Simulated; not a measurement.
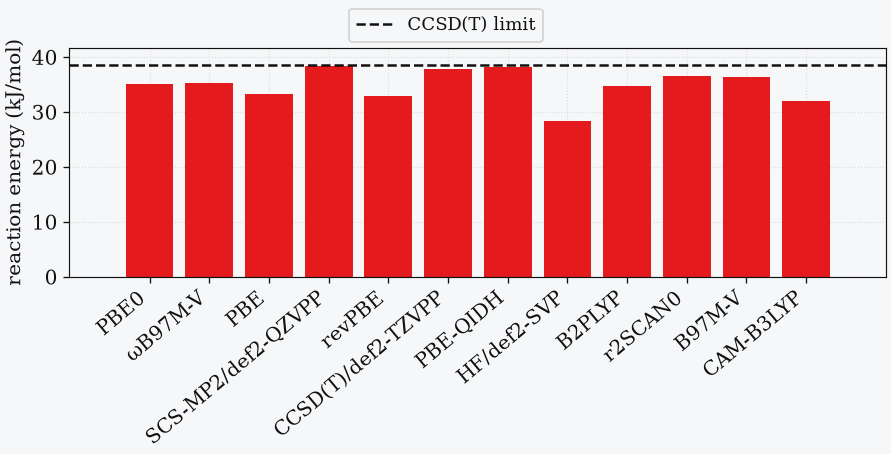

Electronic reaction energy of C₂H₆Zn (C[CH2][ZnH]) + NH₃ (N) → CH₅NZn (N[CH2][ZnH]) + CH₄ (C) (SMILES in brackets) at several levels (functionals in def2-TZVPP unless a basis is named), isolated molecules at PBE0-D4 triple-zeta geometries, minima by their frequencies, no zero-point or thermal terms. The line is frozen-core CCSD(T) at the basis limit (MP2 extrapolated from triple and quadruple zeta, plus CCSD(T) less MP2 in a smaller set). Choice of cores on heavy atoms: Zn/Cu 3s3p. PBE-QIDH and B2PLYP hold a correlation term that converges slowly with the basis, so part of the distance to the limit is basis error. No dispersion term is added to PBE0, PBE, revPBE, PBE-QIDH, B2PLYP, r2SCAN0 and CAM-B3LYP. The distance of SCS-MP2/def2-QZVPP, CCSD(T)/def2-TZVPP and HF/def2-SVP to the limit includes basis error.

What do zero-point energy and temperature add?

Answer. Zero-point change −1.0 kJ/mol; at 298.15 K and 1 bar the CCSD(T) limit plus thermal terms gives an enthalpy of reaction of 37.4 and a free energy of 39.8 kJ/mol (harmonic PBE0-D4 modes, ideal gas).

What range do the values span, the line included?

Answer. From 28.4 kJ/mol (HF/def2-SVP) to 38.7 kJ/mol (CCSD(T) limit).

Caveats: no scalar relativity up to krypton.
